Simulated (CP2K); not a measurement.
# Benzofuran: bond lengths and angles

Benzofuran (C₈H₆O), its geometry optimised with PBE in CP2K. Hydrogen atoms carry no label.

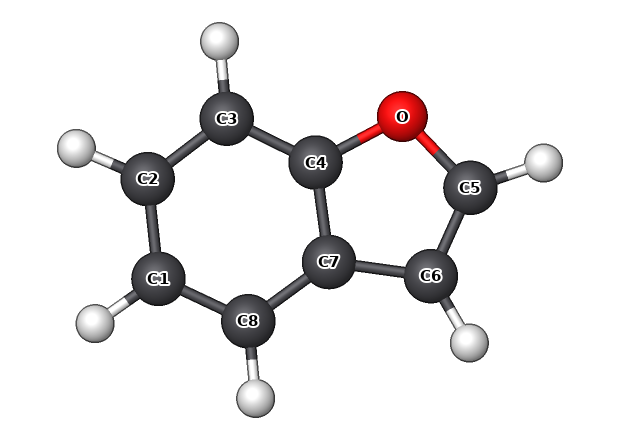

All atoms other than hydrogen lie in one plane, to within 0.01 Å. Among the bonds without hydrogen the shortest is a C–C bond with 1.361 Å, the longest a C–C bond with 1.443 Å. The six bonds of the carbon ring measure 1.391–1.411 Å, between a single bond (about 1.54 Å) and a double bond (about 1.34 Å), as usual in a benzene ring.

| bond | length (Å) |
| --- | --- |
| C1–C2 | 1.409 |
| C1–C8 | 1.395 |
| C2–C3 | 1.397 |
| C3–C4 | 1.391 |
| C4–O | 1.380 |
| C4–C7 | 1.411 |
| O–C5 | 1.385 |
| C5–C6 | 1.361 |
| C6–C7 | 1.443 |
| C7–C8 | 1.406 |

| angle | degrees |
| --- | --- |
| C2–C1–C8 | 121.5 |
| C1–C2–C3 | 121.3 |
| C2–C3–C4 | 116.3 |
| C3–C4–O | 125.7 |
| C3–C4–C7 | 124.0 |
| O–C4–C7 | 110.2 |
| C4–O–C5 | 105.7 |
| O–C5–C6 | 112.2 |
| C5–C6–C7 | 106.2 |
| C4–C7–C6 | 105.7 |
| C4–C7–C8 | 118.6 |
| C6–C7–C8 | 135.8 |
| C1–C8–C7 | 118.4 |

Cost of the run (CP2K, relaxation, PBE, C8H6O, 15 atoms, basis TZV2P-MOLOPT): 3.9 min of wall time on 2 threads of Arm Neoverse V2, shared host.
